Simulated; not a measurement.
# What a change does: single-point calculation on CH5GeNO2

System: CH5GeNO2.
Method of run A: RKS PBE0-D4/def2-TZVPP.

The geometry comes from this level: PBE0-D4/def2-TZVP. Text and figures count atoms from 1; the logs count them from 0 in places.

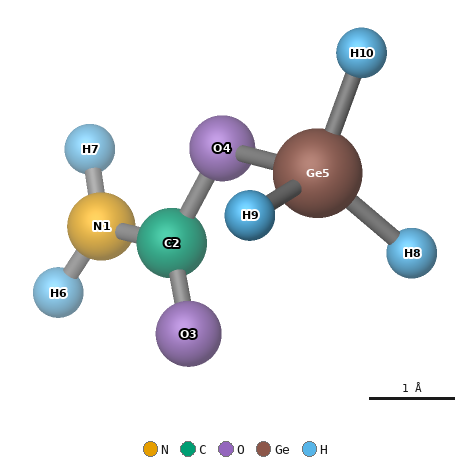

Fig. 1: The structure as given in the input (ball-and-stick view, seen at a tilt; atoms are numbered from 1 in the order of the input). Sticks mark near contacts.

Input file, run A:
```yaml
crystal:
  periodic: [false, false, false]
  atoms:
    - {symbol: N, position_ang: [-0.629640, 1.167764, -1.614927]}
    - {symbol: C, position_ang: [-0.514956, 0.258745, -0.623589]}
    - {symbol: O, position_ang: [-1.352678, -0.580598, -0.357789]}
    - {symbol: O, position_ang: [0.632314, 0.373094, 0.046465]}
    - {symbol: Ge, position_ang: [0.765683, -0.872288, 1.378454]}
    - {symbol: H, position_ang: [-1.466328, 1.173239, -2.165890]}
    - {symbol: H, position_ang: [0.089544, 1.847127, -1.772812]}
    - {symbol: H, position_ang: [0.766240, -2.272583, 0.765358]}
    - {symbol: H, position_ang: [-0.348983, -0.644340, 2.399409]}
    - {symbol: H, position_ang: [2.141904, -0.501358, 1.948322]}
basis:
  gaussian: {orbitals: def2-TZVPP}
hamiltonian: {xc: pbe0, dispersion: d4}
output: {orbitals: {seedname: orbitals}}
```

Hardware: 4 threads of Oxide Virtual Turin-like, 27 GiB of memory available, shared host.

Output (run A):
```
Functional definition: PBE0
  parameter a = 0.25
  parameter kappa = 0.804
  parameter beta = 0.06672455060314922
  exchange = (1 - a)*pbe_x(kappa = kappa, mu = beta*pi^2/3) + a*exact_x
  correlation = pbe_c(beta = beta)
1333 factors; their error is unknown
mean field evaluation 1: about -63202.3559 eV, gradient 7.0e1 eV
mean field evaluation 2: about -63194.9338 eV, gradient 9.5e1 eV
mean field evaluation 4: about -63210.0659 eV, gradient 5.8e0 eV
mean field evaluation 8: about -63210.4173 eV, gradient 3.7e-1 eV
mean field evaluation 16: about -63210.4175 eV, gradient 3.1e-5 eV
mean field -63210.41748349 eV, -2322.9399969585 hartree, gradient 3.1e-5 eV, S^2 0.000000; 0 other end points of the search recorded, 0 dependent functions left out
reference -63210.41751428 eV, -2322.9399980898 hartree; 33, 33 occupied and 209, 209 virtual orbitals, 1333 factors
Total energy: -63210.58174697 eV, -2322.9460335298 hartree
```

The input of run B differs as follows (lines with − go, lines with + come):
```diff
-  gaussian: {orbitals: def2-TZVPP}
+  gaussian: {orbitals: "def2-QZVPP.json"}
```

Predict how the results change.

The total energy of run B is 36.9 kcal/mol lower, which measures the change of settings and not a stability. The LUMO goes from 0.23 to −0.06 eV. The basis functions go from 242 to 467. On the same kind of shared host run B took about 3.7 times as long.

Output (run B):
```
Functional definition: PBE0
  parameter a = 0.25
  parameter kappa = 0.804
  parameter beta = 0.06672455060314922
  exchange = (1 - a)*pbe_x(kappa = kappa, mu = beta*pi^2/3) + a*exact_x
  correlation = pbe_c(beta = beta)
1572 factors; their error is unknown
mean field evaluation 1: about -63203.7486 eV, gradient 7.2e1 eV
mean field evaluation 2: about -63195.7254 eV, gradient 9.8e1 eV
mean field evaluation 4: about -63211.8005 eV, gradient 6.3e0 eV
mean field evaluation 8: about -63212.0164 eV, gradient 5.0e-1 eV
mean field evaluation 16: about -63212.0164 eV, gradient 2.5e-5 eV
mean field -63212.01644174 eV, -2322.9987575902 hartree, gradient 2.5e-5 eV, S^2 0.000000; 0 other end points of the search recorded, 0 dependent functions left out
reference -63212.01647848 eV, -2322.9987589405 hartree; 33, 33 occupied and 434, 434 virtual orbitals, 1572 factors
Total energy: -63212.18071117 eV, -2323.0047943806 hartree
```

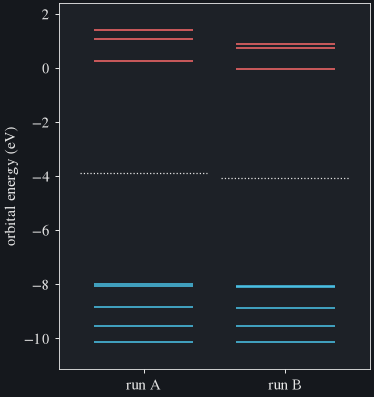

Fig. 2: The five highest filled and three lowest empty orbital energies of the two runs; the dotted lines part filled from empty levels. The HOMO–LUMO gap is 8.24 eV in run A and 7.99 eV in run B.

The two runs side by side:

```tsv
quantity	run A	run B
outcome	converged	converged
total energy (hartree)	−2322.946034	−2323.004794
HOMO (eV)	−8.01	−8.06
LUMO (eV)	0.23	−0.06
basis functions	242	467
wall time (shared host)	2.2 s	8.1 s
```
